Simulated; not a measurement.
SiNH$_{5}$SeO: phonon calculation

System: SiNH$_{5}$SeO.
Method: RKS PBE/def2-SVP.

It belongs to a series of runs on one base structure; here: vibrations at the highest image of the band. Figures and captions count atoms from 1; the log counts them from 0 in places.

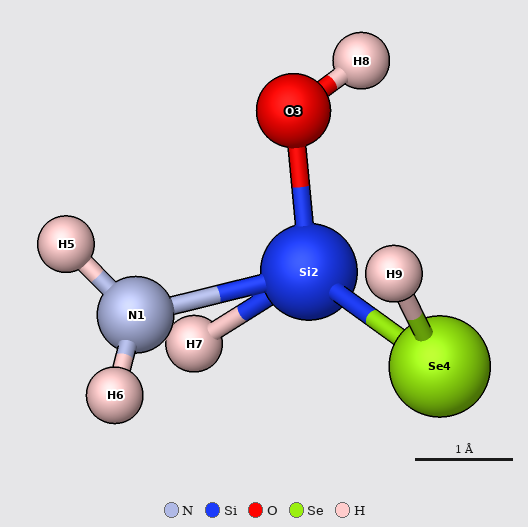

Figure 1. The input geometry (ball-and-stick view, seen at a tilt; atoms are numbered from 1 in the order of the input).

### Input file
```yaml
crystal:
  periodic: [false, false, false]
  atoms:
    - { symbol: "N", position_ang: [-0.538118, 1.220162, 0.267372] }
    - { symbol: Si, position_ang: [0.385415, -0.110606, -0.727853] }
    - { symbol: O, position_ang: [1.566101, -0.430581, 0.454704] }
    - { symbol: Se, position_ang: [-1.078, -1.932866, -0.946671] }
    - { symbol: H, position_ang: [-0.112526, 1.642385, 1.105799] }
    - { symbol: H, position_ang: [-1.565595, 1.250218, 0.280564] }
    - { symbol: H, position_ang: [0.026819, 1.455174, -1.034773] }
    - { symbol: H, position_ang: [2.353788, -0.87042, 0.085362] }
    - { symbol: H, position_ang: [-0.949285, -2.269668, 0.498295] }
basis:
  gaussian: { orbitals: def2-SVP }
hamiltonian:
  xc: pbe
phonons: {}
```

Run as:
```bash
dft run input.yaml --threads 2 --pin off --max-ram 3072MiB --backend cpu --events-out ev --progress --plain --runs-dir out
```

### Output
```
Engine: dft, aarch64-unknown-linux-gnu
Functional definition: PBE
  parameter kappa = 0.804
  parameter beta = 0.06672455060314922
  exchange = pbe_x(kappa = kappa, mu = beta*pi^2/3)
  correlation = pbe_c(beta = beta)
1147 factors; their error is unknown
mean field evaluation 1: about -76802.4560 eV, gradient 7.9e1 eV
mean field evaluation 2: about -76720.9985 eV, gradient 1.9e2 eV
mean field evaluation 4: about -76813.8525 eV, gradient 1.9e1 eV
mean field evaluation 8: about -76814.7407 eV, gradient 2.2e-1 eV
mean field evaluation 16: about -76814.5972 eV, gradient 1.7e-3 eV
mean field -76814.59717404 eV, -2822.8843793418 hartree, gradient 4.8e-5 eV, S^2 0.000000; 0 other end points of the search recorded, 0 dependent functions left out
the calculation of the forces begins
reference -76814.59720734 eV, -2822.8843805658 hartree; 34, 34 occupied and 69, 69 virtual orbitals, 1147 factors
these checks for a lower state are left out or cut short: stability, starts, cluster_reference, orbital_swaps, neighbouring_geometries, increment
1147 factors; their error is unknown
mean field -76814.59697140 eV, -2822.8843718950 hartree, gradient 9.8e-7 eV, S^2 0.000000; 0 other end points of the search recorded, 0 dependent functions left out
[... from here on the field's lines of each further geometry are left out, up to the last ...]
the calculation of the forces begins
reference -76814.59714661 eV, -2822.8843783339 hartree; 34, 34 occupied and 69, 69 virtual orbitals, 1147 factors
these checks for a lower state are left out or cut short: stability, starts, cluster_reference, orbital_swaps, neighbouring_geometries, increment
1147 factors; their error is unknown
mean field -76814.59711789 eV, -2822.8843772786 hartree, gradient 1.5e-6 eV, S^2 0.000000; 0 other end points of the search recorded, 0 dependent functions left out
the calculation of the forces begins
reference -76814.59715120 eV, -2822.8843785026 hartree; 34, 34 occupied and 69, 69 virtual orbitals, 1147 factors
WARN: phonons: modes at or below zero, which the zero-point energy, F, S and C_V leave out: 1, the lowest at -1324.11 cm⁻¹. A minimum has none, and a first-order saddle one
Total energy: -76814.59720734 eV, -2822.8843805658 hartree
Atom 0 at    -0.538118     1.220162     0.267372 Å, force    -0.008878    -0.002743    -0.004358 eV/Å
Atom 1 at     0.385415    -0.110606    -0.727853 Å, force     0.006436     0.001103     0.003696 eV/Å
Atom 2 at     1.566101    -0.430581     0.454704 Å, force     0.000625    -0.002715    -0.000667 eV/Å
Atom 3 at    -1.078000    -1.932866    -0.946671 Å, force    -0.001199     0.002201     0.000491 eV/Å
Atom 4 at    -0.112526     1.642385     1.105799 Å, force     0.002454     0.000537    -0.002995 eV/Å
Atom 5 at    -1.565595     1.250218     0.280564 Å, force    -0.000531     0.001249     0.005240 eV/Å
Atom 6 at     0.026819     1.455174    -1.034773 Å, force     0.000844    -0.000078    -0.000748 eV/Å
Atom 7 at     2.353788    -0.870420     0.085362 Å, force     0.000215     0.000605     0.000348 eV/Å
Atom 8 at    -0.949285    -2.269668     0.498295 Å, force     0.000034    -0.000159    -0.001009 eV/Å
Dipole moment:     0.063164     0.329618     0.327902 e Å
Vibrations: -1324.11 41.92 166.75 202.67 218.57 266.08 287.06 346.33 515.44 560.55 644.49 657.73 807.34 851.15 1020.94 1394.44 1792.65 2328.98 3380.04 3532.31 3740.81 cm⁻¹, zero-point energy 1.410708 eV
```

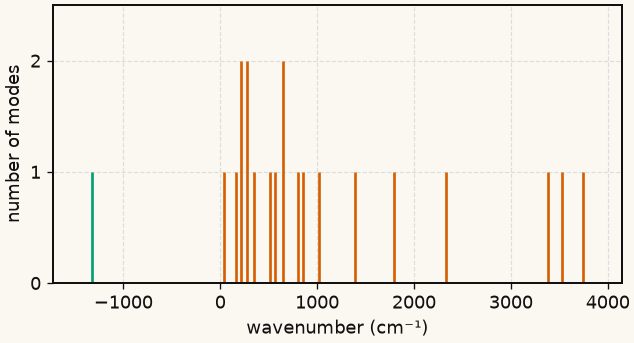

Figure 2. Harmonic vibrational wavenumbers from the force constants; neighbouring modes closer than 23 cm⁻¹ are counted in one stick, and imaginary ones are drawn at negative wavenumbers. 21 modes from 1324i to 3741 cm⁻¹, 1 imaginary beyond 8i (1324i cm⁻¹): a first-order saddle point, if the geometry is stationary.

### Summary

```json
{"quantity": "outcome", "value": "converged"}
{"quantity": "total energy", "value": "−76814.5972 eV"}
{"quantity": "mean-field energy", "value": "−76814.5972 eV"}
{"quantity": "largest force (length of the vector)", "value": "0.010 eV/Å"}
{"quantity": "hardware", "value": "2 threads of Arm Neoverse V1, 24 GiB of memory available, shared host"}
{"quantity": "wall time", "value": "56 s (CPU time 1.8 min)"}
{"quantity": "peak memory", "value": "0.12 GiB"}
```
